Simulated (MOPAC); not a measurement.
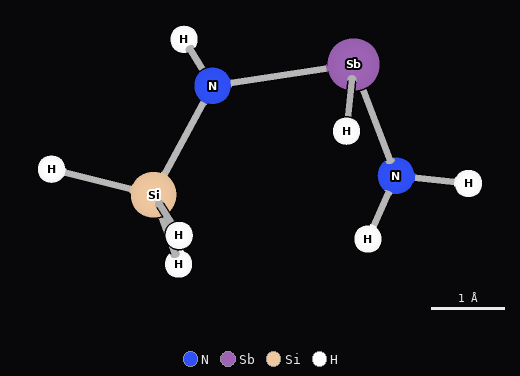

Figure 1. The structure (ball-and-stick view, seen at a tilt). Sticks mark near contacts.

## Run report: SiSbN$_{2}$H$_{7}$, energy and gradient calculation

System: SiSbN$_{2}$H$_{7}$, SMILES [NH2][SbH][NH][SiH3].
Method: PM6-D3H4, closed shell, dispersion D3H4 (MOPAC 23.2.5).

The geometry comes from this level: GFN2-xTB.

## The input (input.mop)
```
PM6-D3H4 1SCF BONDS GRADIENTS DISP THREADS=1 AUX(PRECISION=6)
H7N2SbSi charge 0

N     -1.928760 1     0.633200 1    -0.231700 1
Sb    -0.960350 1     0.458030 1     1.547170 1
N      0.418030 1    -0.824390 1     0.870350 1
Si     1.325090 1    -0.657210 1    -0.583930 1
H     -2.697130 1     1.290650 1    -0.180000 1
H     -1.303720 1     0.965240 1    -0.957830 1
H      0.143340 1     1.754230 1     1.268770 1
H      0.220120 1    -1.776950 1     1.130950 1
H      1.935200 1     0.672840 1    -0.525540 1
H      2.309130 1    -1.738750 1    -0.515880 1
H      0.539060 1    -0.776890 1    -1.822360 1
```

Run as:
```bash
mopac input.mop
```

## Output
```
MOPAC v23.2.5
PM6-D3H4 CALCULATION RESULTS

 *  PM6-D3H4   - CORRECT DISPERSION AND HYDROGEN BOND TERMS USING THE D3H4 METHOD
 *  1SCF       - DO 1 SCF AND THEN STOP
 *  THREADS=1  - MULTI-THREADING NOT USED
 *  AUX        - OUTPUT AUXILIARY INFORMATION
 *  GRADIENTS  - ALL GRADIENTS TO BE PRINTED
 *  DISP       - PRINT DISPERSION AND HYDROGEN BOND ENERGIES
 *  BONDS      - FINAL BOND-ORDER MATRIX TO BE PRINTED
PM6-D3H4 1SCF BONDS GRADIENTS DISP THREADS=1 AUX(PRECISION=6)
 H7N2SbSi charge 0

   ATOM   CHEMICAL          X               Y               Z
  NUMBER   SYMBOL      (ANGSTROMS)     (ANGSTROMS)     (ANGSTROMS)

     1       N         -1.92876000  *   0.63320000  *  -0.23170000  *
     2      Sb         -0.96035000  *   0.45803000  *   1.54717000  *
     3       N          0.41803000  *  -0.82439000  *   0.87035000  *
     4      Si          1.32509000  *  -0.65721000  *  -0.58393000  *
     5       H         -2.69713000  *   1.29065000  *  -0.18000000  *
     6       H         -1.30372000  *   0.96524000  *  -0.95783000  *
     7       H          0.14334000  *   1.75423000  *   1.26877000  *
     8       H          0.22012000  *  -1.77695000  *   1.13095000  *
     9       H          1.93520000  *   0.67284000  *  -0.52554000  *
    10       H          2.30913000  *  -1.73875000  *  -0.51588000  *
    11       H          0.53906000  *  -0.77689000  *  -1.82236000  *

          CARTESIAN COORDINATES

    NO.       ATOM           X           Y           Z

     1         N         -1.9288      0.6332     -0.2317
     2        Sb         -0.9604      0.4580      1.5472
     3         N          0.4180     -0.8244      0.8703
     4        Si          1.3251     -0.6572     -0.5839
     5         H         -2.6971      1.2907     -0.1800
     6         H         -1.3037      0.9652     -0.9578
     7         H          0.1433      1.7542      1.2688
     8         H          0.2201     -1.7770      1.1309
     9         H          1.9352      0.6728     -0.5255
    10         H          2.3091     -1.7388     -0.5159
    11         H          0.5391     -0.7769     -1.8224

           Empirical Formula: H7 N2 Sb Si  =    11 atoms

      MOLECULAR POINT GROUP   :   C1

      RHF CALCULATION, NO. OF DOUBLY OCCUPIED LEVELS = 13

 -------------------------------------------------------------------------------
 PM6-D3H4 1SCF BONDS GRADIENTS DISP THREADS=1 AUX(PRECISION=6)
 H7N2SbSi charge 0

     1SCF WAS SPECIFIED, SO BFGS WAS NOT USED
     SCF FIELD WAS ACHIEVED

                              PM6-D3H4 CALCULATION

          FINAL HEAT OF FORMATION =        105.69104 KCAL/MOL =     442.21129 KJ/MOL

          TOTAL ENERGY            =     -14970.23740 KCAL/MOL = ELECTRONIC ENERGY + CORE-CORE REPULSION
          ENERGY OF ATOMS         =      15073.18592 KCAL/MOL
                              SUM =        102.94852 KCAL/MOL
          DISPERSION ENERGY       =         -0.82547 KCAL/MOL
          H - H CORRECTION ENERGY =          3.71234 KCAL/MOL
          MM CORRECTION FOR >N-   =         -0.14435 KCAL/MOL
                              SUM =        105.69104 KCAL/MOL = FINAL HEAT OF FORMATION

          TOTAL ENERGY            =       -649.17094 EV
          ELECTRONIC ENERGY       =      -2146.33662 EV
          CORE-CORE REPULSION     =       1497.16568 EV
          COSMO AREA              =        144.16 SQUARE ANGSTROMS
          COSMO VOLUME            =        144.61 CUBIC ANGSTROMS

          GRADIENT NORM           =        113.56706          =       34.24176 PER ATOM
          IONIZATION POTENTIAL    =          9.527205 EV
          HOMO LUMO ENERGIES (EV) =         -9.527  0.115
          NO. OF FILLED LEVELS    =         13
          MOLECULAR WEIGHT        =        184.9042         POINT GROUP:  C1

          MOLECULAR DIMENSIONS (Angstroms)

            Atom       Atom       Distance
            H    10    H     5     5.86112
            H     7    H    11     3.57680
            H     9    H     8     3.39589

          SCF CALCULATIONS        =          1

          WALL-CLOCK TIME         =      0.023 SECONDS
          COMPUTATION TIME        =      0.022 SECONDS

          LARGEST ATOMIC GRADIENTS

          Atom     Label                     Cartesian Gradients           Cartesian Coordinates       |Gradient|
                                           X          Y          Z        X          Y          Z

             1       N                 -25.887    -15.381    -51.602   -1.92876    0.63320   -0.23170     59.745
             3       N                  50.976    -25.437    -15.573    0.41803   -0.82439    0.87035     59.060
             2      Sb                 -33.382     19.097     27.781   -0.96035    0.45803    1.54717     47.443
             8       H                 -11.702     31.277     -4.791    0.22012   -1.77695    1.13095     33.736
             6       H                   1.931      3.048     32.053   -1.30372    0.96524   -0.95783     32.255
             5       H                  27.684     -2.238     15.354   -2.69713    1.29065   -0.18000     31.736
             7       H                   5.443     -6.864     -7.373    0.14334    1.75423    1.26877     11.450
             4      Si                  -1.687     -2.079     -9.702    1.32509   -0.65721   -0.58393     10.065
            10       H                  -6.472      1.850      6.455    2.30913   -1.73875   -0.51588      9.326
             9       H                  -5.975     -3.653      5.510    1.93520    0.67284   -0.52554      8.911

       FINAL  POINT  AND  DERIVATIVES

   PARAMETER     ATOM    TYPE            VALUE        GRADIENT
      1          1  N    CARTESIAN X    -1.928760    -25.887103  KCAL/ANGSTROM
      2          1  N    CARTESIAN Y     0.633200    -15.380899  KCAL/ANGSTROM
      3          1  N    CARTESIAN Z    -0.231700    -51.602370  KCAL/ANGSTROM
      4          2 Sb    CARTESIAN X    -0.960350    -33.381990  KCAL/ANGSTROM
      5          2 Sb    CARTESIAN Y     0.458030     19.096697  KCAL/ANGSTROM
      6          2 Sb    CARTESIAN Z     1.547170     27.780581  KCAL/ANGSTROM
      7          3  N    CARTESIAN X     0.418030     50.975690  KCAL/ANGSTROM
      8          3  N    CARTESIAN Y    -0.824390    -25.437216  KCAL/ANGSTROM
      9          3  N    CARTESIAN Z     0.870350    -15.573231  KCAL/ANGSTROM
     10          4 Si    CARTESIAN X     1.325090     -1.686692  KCAL/ANGSTROM
     11          4 Si    CARTESIAN Y    -0.657210     -2.079126  KCAL/ANGSTROM
     12          4 Si    CARTESIAN Z    -0.583930     -9.701900  KCAL/ANGSTROM
     13          5  H    CARTESIAN X    -2.697130     27.683776  KCAL/ANGSTROM
     14          5  H    CARTESIAN Y     1.290650     -2.238284  KCAL/ANGSTROM
     15          5  H    CARTESIAN Z    -0.180000     15.354056  KCAL/ANGSTROM
     16          6  H    CARTESIAN X    -1.303720      1.931134  KCAL/ANGSTROM
     17          6  H    CARTESIAN Y     0.965240      3.048369  KCAL/ANGSTROM
     18          6  H    CARTESIAN Z    -0.957830     32.052844  KCAL/ANGSTROM
     19          7  H    CARTESIAN X     0.143340      5.442779  KCAL/ANGSTROM
     20          7  H    CARTESIAN Y     1.754230     -6.863661  KCAL/ANGSTROM
     21          7  H    CARTESIAN Z     1.268770     -7.373291  KCAL/ANGSTROM
     22          8  H    CARTESIAN X     0.220120    -11.701517  KCAL/ANGSTROM
     23          8  H    CARTESIAN Y    -1.776950     31.277250  KCAL/ANGSTROM
     24          8  H    CARTESIAN Z     1.130950     -4.791125  KCAL/ANGSTROM
     25          9  H    CARTESIAN X     1.935200     -5.974567  KCAL/ANGSTROM
     26          9  H    CARTESIAN Y     0.672840     -3.653138  KCAL/ANGSTROM
     27          9  H    CARTESIAN Z    -0.525540      5.510478  KCAL/ANGSTROM
     28         10  H    CARTESIAN X     2.309130     -6.471965  KCAL/ANGSTROM
     29         10  H    CARTESIAN Y    -1.738750      1.849970  KCAL/ANGSTROM
     30         10  H    CARTESIAN Z    -0.515880      6.455490  KCAL/ANGSTROM
     31         11  H    CARTESIAN X     0.539060     -0.929545  KCAL/ANGSTROM
     32         11  H    CARTESIAN Y    -0.776890      0.380039  KCAL/ANGSTROM
     33         11  H    CARTESIAN Z    -1.822360      1.888467  KCAL/ANGSTROM

   ATOM   CHEMICAL          X               Y               Z
  NUMBER   SYMBOL      (ANGSTROMS)     (ANGSTROMS)     (ANGSTROMS)

     1       N         -1.92876000  *   0.63320000  *  -0.23170000  *
     2      Sb         -0.96035000  *   0.45803000  *   1.54717000  *
     3       N          0.41803000  *  -0.82439000  *   0.87035000  *
     4      Si          1.32509000  *  -0.65721000  *  -0.58393000  *
     5       H         -2.69713000  *   1.29065000  *  -0.18000000  *
     6       H         -1.30372000  *   0.96524000  *  -0.95783000  *
     7       H          0.14334000  *   1.75423000  *   1.26877000  *
     8       H          0.22012000  *  -1.77695000  *   1.13095000  *
     9       H          1.93520000  *   0.67284000  *  -0.52554000  *
    10       H          2.30913000  *  -1.73875000  *  -0.51588000  *
    11       H          0.53906000  *  -0.77689000  *  -1.82236000  *

                             CARTESIAN COORDINATES

   1    N       -1.928760000     0.633200000    -0.231700000
   2   Sb       -0.960350000     0.458030000     1.547170000
   3    N        0.418030000    -0.824390000     0.870350000
   4   Si        1.325090000    -0.657210000    -0.583930000
   5    H       -2.697130000     1.290650000    -0.180000000
   6    H       -1.303720000     0.965240000    -0.957830000
   7    H        0.143340000     1.754230000     1.268770000
   8    H        0.220120000    -1.776950000     1.130950000
   9    H        1.935200000     0.672840000    -0.525540000
  10    H        2.309130000    -1.738750000    -0.515880000
  11    H        0.539060000    -0.776890000    -1.822360000

           Empirical Formula: H7 N2 Sb Si  =    11 atoms

      MOLECULAR POINT GROUP   :   C1

                  EIGENVALUES
 -30.75099 -30.19791 -18.49400 -17.24763 -16.13259 -14.56222 -13.74289 -12.81097
 -11.57502 -11.08539 -10.15030  -9.70122  -9.52720   0.11508   1.09157   1.26948
   1.32602   1.70437   1.97628   2.55258   3.25489   3.80767   4.98480   5.04454
   5.07102   5.83272   6.42023   6.82830  98.04626  98.13649  98.30934  98.45832
  98.58479

              NET ATOMIC CHARGES AND DIPOLE CONTRIBUTIONS

  ATOM NO.   TYPE          CHARGE      No. of ELECS.   s-Pop       p-Pop       d-Pop
    1          N          -0.910113        5.9101     1.61209     4.29802
    2         Sb           1.090998        3.9090     1.47335     2.42296     0.01269
    3          N          -0.890108        5.8901     1.55673     4.33338
    4         Si           0.200981        3.7990     1.17070     1.77652     0.85180
    5          H           0.225239        0.7748     0.77476
    6          H           0.230259        0.7697     0.76974
    7          H          -0.165376        1.1654     1.16538
    8          H           0.257374        0.7426     0.74263
    9          H          -0.015157        1.0152     1.01516
   10          H          -0.011428        1.0114     1.01143
   11          H          -0.012670        1.0127     1.01267
 DIPOLE           X         Y         Z       TOTAL
 POINT-CHG.    -1.611     1.490     4.149     4.694
 HYBRID         0.936     0.410    -2.681     2.869
 SUM           -0.675     1.899     1.468     2.494

          ATOMIC ORBITAL ELECTRON POPULATIONS

     Atom    s        px        py        pz      x^2-y^2     xz        z^2       yz        xy
    1  N   1.61209   1.31579   1.59089   1.39134
    2 Sb   1.47335   0.74223   0.67649   1.00425   0.00064   0.00317   0.00334   0.00182   0.00371
    3  N   1.55673   1.53794   1.27663   1.51881
    4 Si   1.17070   0.57235   0.69910   0.50507   0.08031   0.20793   0.29895   0.03498   0.22963
    5  H   0.77476
    6  H   0.76974
    7  H   1.16538
    8  H   0.74263
    9  H   1.01516
   10  H   1.01143
   11  H   1.01267

          BONDING CONTRIBUTION OF EACH M.O.

  1.4327  1.4334  1.7393  1.8053  1.7841  1.5535  1.6750  1.7720  1.6476  1.9873
  1.2375  0.5839  0.5579 -0.4361 -0.5591 -0.6496 -0.2448 -1.3050 -0.3348 -0.9837
 -1.9491 -2.0299 -1.7704 -1.7903 -1.5962 -1.8606 -1.7853 -1.8826 -0.0024 -0.0052
 -0.0077 -0.0034 -0.0133

            (VALENCIES)   BOND ORDERS

     1  N     (2.710)     6  H 0.937     5  H 0.932     2 Sb 0.774     3  N 0.033     7  H 0.023

     2 Sb     (2.530)     7  H 0.928     1  N 0.774     3  N 0.754     4 Si 0.052

     3  N     (2.941)     4 Si 1.219     8  H 0.890     2 Sb 0.754     1  N 0.033    11  H 0.013     7  H 0.010

     4 Si     (4.226)     3  N 1.219    10  H 0.971     9  H 0.969    11  H 0.967     2 Sb 0.052     8  H 0.032

     5  H     (0.949)     1  N 0.932

     6  H     (0.947)     1  N 0.937

     7  H     (0.973)     2 Sb 0.928     1  N 0.023     3  N 0.010

     8  H     (0.934)     3  N 0.890     4 Si 0.032

     9  H     (1.000)     4 Si 0.969

    10  H     (1.000)     4 Si 0.971

    11  H     (1.000)     4 Si 0.967     3  N 0.013

 *                    *
 * JOB ENDED NORMALLY *
 *                    *

 TOTAL JOB TIME:             0.03 SECONDS

 == MOPAC DONE ==
```

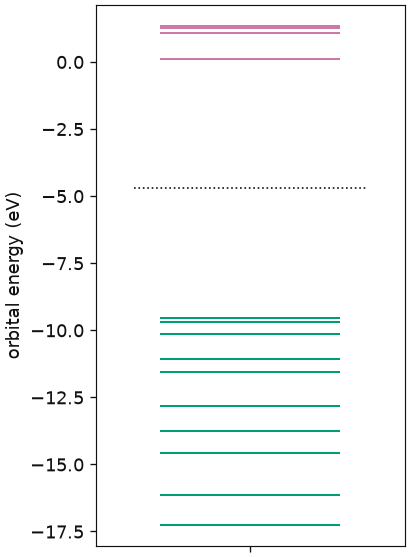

Figure 2. Orbital energies near the frontier; the dotted line parts filled from empty levels, and levels within 0.02 eV of each other stand side by side. Highest filled −9.53 eV, lowest empty 0.12 eV, 9.65 eV apart.

## Summary

- outcome: converged
- total energy: −23.856592 hartree
- dispersion energy: −0.001315 hartree
- heat of formation: 105.69 kcal/mol
- basis functions: 33
- largest force: 2.591 eV/Å
- HOMO: −9.53 eV
- LUMO: 0.12 eV
- dipole moment: 2.49 D
- hardware: 1 thread of Arm Neoverse N1, 16 GiB of memory available, shared host
- peak memory: 0.12 GiB

## Remarks

MOPAC's energies along a path are heats of formation.
